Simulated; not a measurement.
## Electronic structure of C2H5FO in real space

Input file:

```
crystal:
  periodic: [false, false, false]
  atoms:
    - { symbol: C, position_ang: [0.2951, 1.152, 0.0085] }
    - { symbol: O, position_ang: [0.1037, 0.0092, 0.8287] }
    - { symbol: C, position_ang: [-0.2711, -1.1076, 0.0621] }
    - { symbol: F, position_ang: [-0.4833, -2.1218, 0.8978] }
    - { symbol: H, position_ang: [1.048, 0.9808, -0.7425] }
    - { symbol: H, position_ang: [0.32252, 0.44232, 1.69162] }
    - { symbol: H, position_ang: [-0.6388, 1.4524, -0.4925] }
    - { symbol: H, position_ang: [-1.243, -0.9086, -0.4402] }
    - { symbol: H, position_ang: [0.4617, -1.3703, -0.6746] }
basis:
  gaussian: { orbitals: "6-31G" }
hamiltonian:
  xc: pbe
relax:
  f_tol: 0.02
  max_steps: 50
output:
  orbitals: {}
```

Run with:

```sh
dft run input.yaml --threads 1 --pin off --max-ram 2048MiB --backend cpu --events-out ev --progress --plain --runs-dir out
```

The fields are those of the relaxed geometry.

All numbers below come from RKS PBE/6-31G.

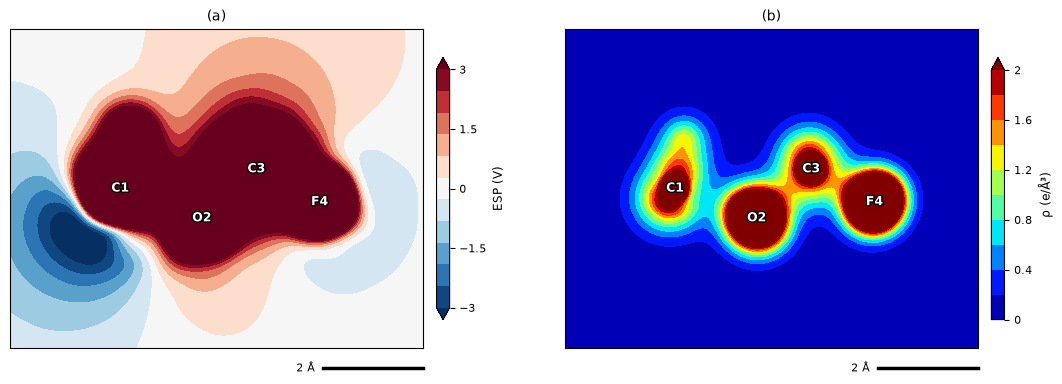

Figure 1. (a) electrostatic potential; (b) electron density on the plane of atoms O2, C3 and F4.

Describe what can be read from this map.

Answer.
- The plane passes through C, O and F nuclei.
- C–F (1.42 Å): ρ at the midpoint is about 1.7 e/Å³, with its minimum of 1.4 e/Å³ about 0.6 Å from C.
- C–O (1.47 Å): ρ at the midpoint is about 1.6 e/Å³, with its minimum of 1.5 e/Å³ about 0.6 Å from C.
- In this plane, outside the dense part of the molecule, the potential is most negative (−4.0 V) near C1.

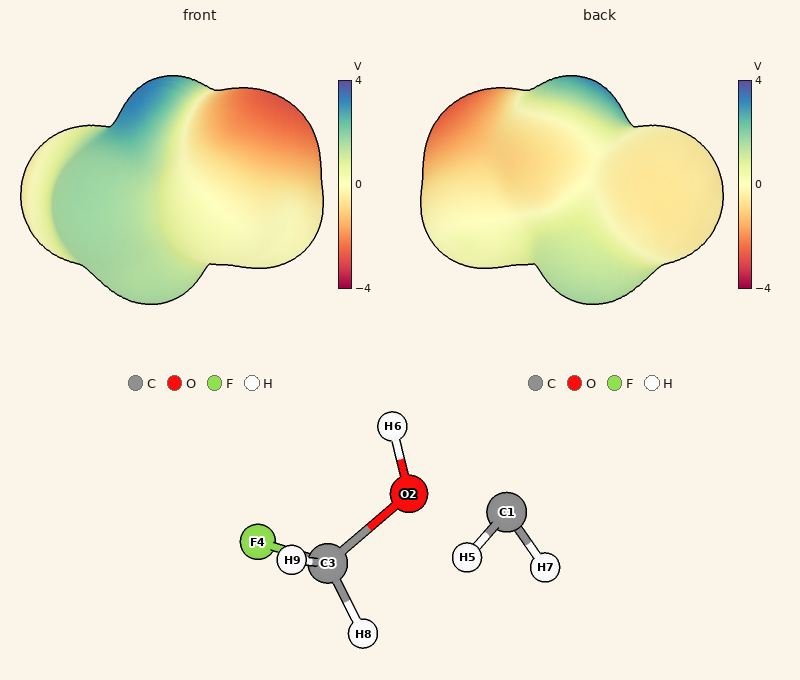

Figure 2. The electrostatic potential painted on the density surface at 0.002 e/bohr³, seen from the front and from behind; the colour scale runs from red (negative) to blue (positive). The bare structure is drawn below in the same view.

Where is the surface potential most negative and most positive?

Answer. The most negative region (about −2.7 V) lies over C1, the most positive (about +3.3 V) over H6.

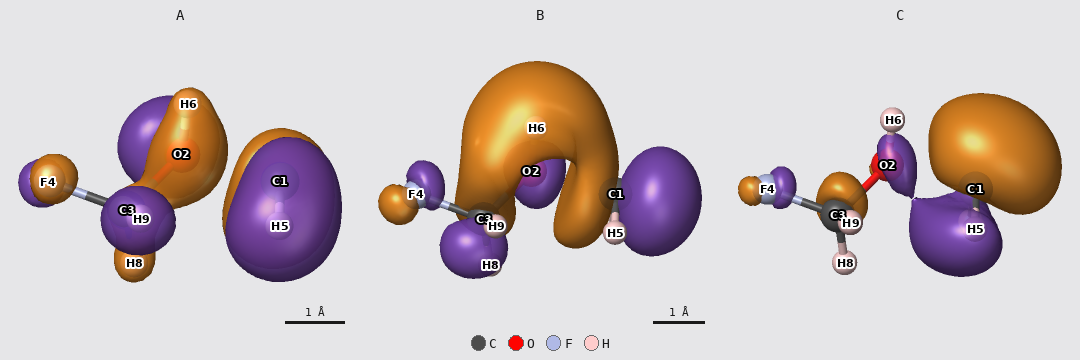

Figure 3. Three frontier orbitals at ±0.1 Å⁻³ᐟ² (orange and purple are the two phases), in no order.

Which picture is the HOMO−1, the HOMO and the LUMO?

Answer. A is the HOMO−1 (−7.87 eV). It lies mainly on C1 (about 30 %), O2 (about 30 %), H5 (about 15 %) and H7 (about 15 %). C is the HOMO (−3.55 eV). By Hirshfeld shares it lies mainly on C1 (about 80 %). B is the LUMO (−0.79 eV). By Hirshfeld shares it lies mainly on C1 (about 40 %), O2 (about 20 %), H6 (about 15 %) and C3 (about 15 %).

What is the HOMO–LUMO gap?

Answer. 2.76 eV between the orbital energies.

Cost: the PBE/6-31G relaxation behind this (9 atoms in its input) took 16 s on one thread of AMD EPYC 9R45 (Zen 5), with a peak memory of 0.14 GiB. The host was shared, so the time is rough. The program was a development build.
